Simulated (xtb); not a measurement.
# GFN2-xTB (symmetry threshold 0.001) run of Si2NH6O− (SMILES O[SiH2][N-][SiH3])

Aim: the harmonic vibrations of Si2NH6O−. 

The calculation is run with xtb 6.7.1.

4 further runs of the same task are left out: 4 set aside as unsound or not needed.

## 1. The structure to begin with

The species is Si2NH6O− (10 atoms), meant as a singlet with charge -1. SMILES: `O[SiH2][N-][SiH3]`. The shape was relaxed beforehand at GFN2-xTB. This is one conformer, not always the lowest.

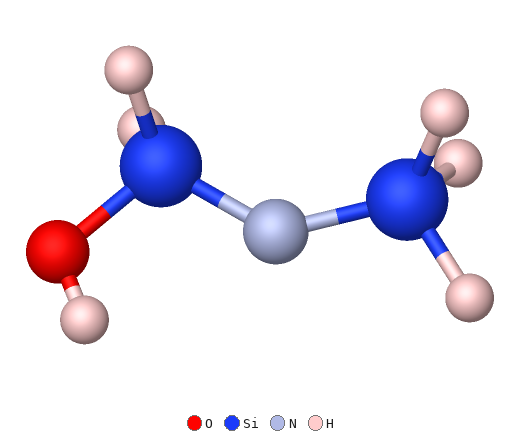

The structure, seen from a chosen angle (oxygen red, silicon blue, nitrogen light blue, hydrogen pink).

## 2. Vibrational wavenumbers at GFN2-xTB (symmetry threshold 0.001)

Input file input.inp:

```
$symmetry
   desy=0.001
$end
```

Input file mol.xyz:

```xyz
10

O     -1.440886     1.364704    -1.722801
Si    -0.181859     1.141699    -0.640987
N     -0.280755    -0.420789    -0.057258
Si     0.584878    -1.332092     1.037190
H     -1.960184     0.568631    -1.787759
H     -0.363984     2.286097     0.300507
H      1.007422     1.540269    -1.450856
H     -0.010129    -2.699081     1.074814
H      0.600810    -0.887964     2.470559
H      2.044688    -1.561484     0.776601
```

Command:

```sh
$ xtb mol.xyz --gfn 2 -I input.inp --chrg -1 --hess -P 1 > xtb.out 2> xtb.err
```

The log of the run:

```text
* xtb version 6.7.1
[...]
          :  # basis functions                  34          :
[...]
          :  # electrons                        26          :
[...]
          :  Hamiltonian                  GFN2-xTB          :
[...]
          :  net charge                         -1          :
          :  unpaired electrons                  0          :
[...]
   *** convergence criteria satisfied after 13 iterations ***
[...]
         ::                     SUMMARY                     ::
         :::::::::::::::::::::::::::::::::::::::::::::::::::::
         :: total energy             -13.793120728454 Eh    ::
         :: gradient norm              0.000025675372 Eh/a0 ::
         :: HOMO-LUMO gap              5.072012355368 eV    ::
         ::.................................................::
         :: SCC energy               -13.903744592930 Eh    ::
         :: -> isotropic ES            0.174137385214 Eh    ::
         :: -> anisotropic ES          0.016183821755 Eh    ::
         :: -> anisotropic XC         -0.001368029580 Eh    ::
         :: -> dispersion             -0.008246748037 Eh    ::
         :: repulsion energy           0.110623864476 Eh    ::
         :: add. restraining           0.000000000000 Eh    ::
         :: total charge              -1.000000000000 e     ::
         :::::::::::::::::::::::::::::::::::::::::::::::::::::
[...]
        13        2.0000           -0.1509101              -4.1065 (HOMO)
        14                          0.0354820               0.9655 (LUMO)
[...]
     #   Z          covCN         q      C6AA      α(0)
     1   8 O        1.574    -0.576    24.648     6.699
     2  14 Si       3.533     0.487    99.792    19.267
     3   7 N        1.643    -0.522    34.747     8.693
     4  14 Si       3.656     0.424    99.370    19.109
     5   1 H        0.819     0.255     0.870     1.464
     6   1 H        0.909    -0.201    10.884     5.161
     7   1 H        0.909    -0.201    10.864     5.156
     8   1 H        0.909    -0.212    11.791     5.371
     9   1 H        0.906    -0.227    13.088     5.660
    10   1 H        0.906    -0.227    13.153     5.674
[...]
molecular dipole:
                 x           y           z       tot (Debye)
 q only:       -0.175      -0.128      -0.078
   full:       -0.038      -0.020      -0.005       0.110
molecular quadrupole (traceless):
[...]
          | TOTAL ENERGY              -13.793120728522 Eh   |
          | TOTAL ENTHALPY            -13.729458222172 Eh   |
          | TOTAL FREE ENERGY         -13.769311813753 Eh   |
          | GRADIENT NORM               0.000025624902 Eh/α |
[...]
```

Standard error:

```text
normal termination of xtb
```

Wall time 0.75 s (1 thread of Intel Xeon at 2.50GHz (Skylake/Cascade Lake), shared host).

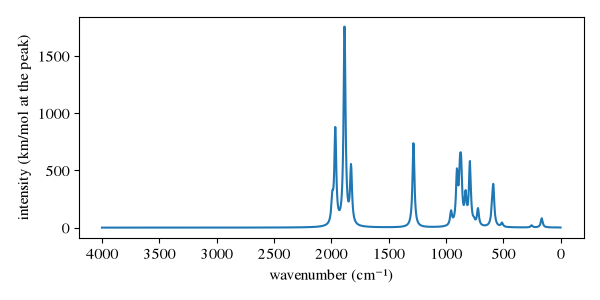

Harmonic infrared spectrum, unscaled, lines broadened by 10 cm⁻¹.

## 3. Summary of results

Level: GFN2-xTB (symmetry threshold 0.001).

| quantity | value |
| --- | --- |
| total energy | -13.79312 Eh |
| HOMO energy | -4.11 eV |
| LUMO energy | 0.97 eV |
| HOMO–LUMO gap | 5.07 eV |
| dispersion energy | -21.65 kJ/mol |
| mean polarisability (D4 model) | 82.3 bohr³ |
| lowest harmonic wavenumber | 46 cm⁻¹ |
| highest harmonic wavenumber | 3704 cm⁻¹ |
| zero-point energy | 145.0 kJ/mol |

All 24 modes are real, so the shape is a minimum at this level.
